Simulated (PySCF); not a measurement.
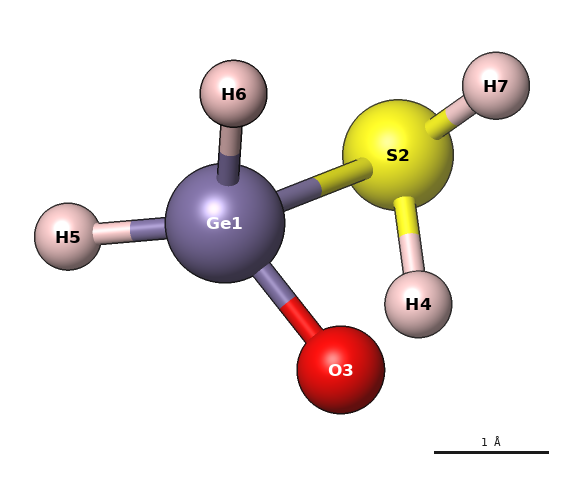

Figure made from data computed with PySCF.

Orthographic view with a scale bar. Geometry: start.

Give an XYZ file in the frame of the picture: x to the right, y up, z towards the viewer, origin at the mean of the atomic positions.

```xyz
7
GeH4OS
Ge  -0.76  -0.12   0.49
S    0.76   0.48  -1.35
O    0.26  -1.41   0.58
H    0.94  -0.83  -0.58
H   -2.14  -0.24  -0.12
H   -0.68   1.02   1.50
H    1.62   1.09  -0.54
```

Timing: the PBE0-D4/def2-SVP run behind this (7 atoms in its input) took 51 s of wall time on 4 threads of Arm Neoverse V2. The host was shared with other jobs, which can slow a run.
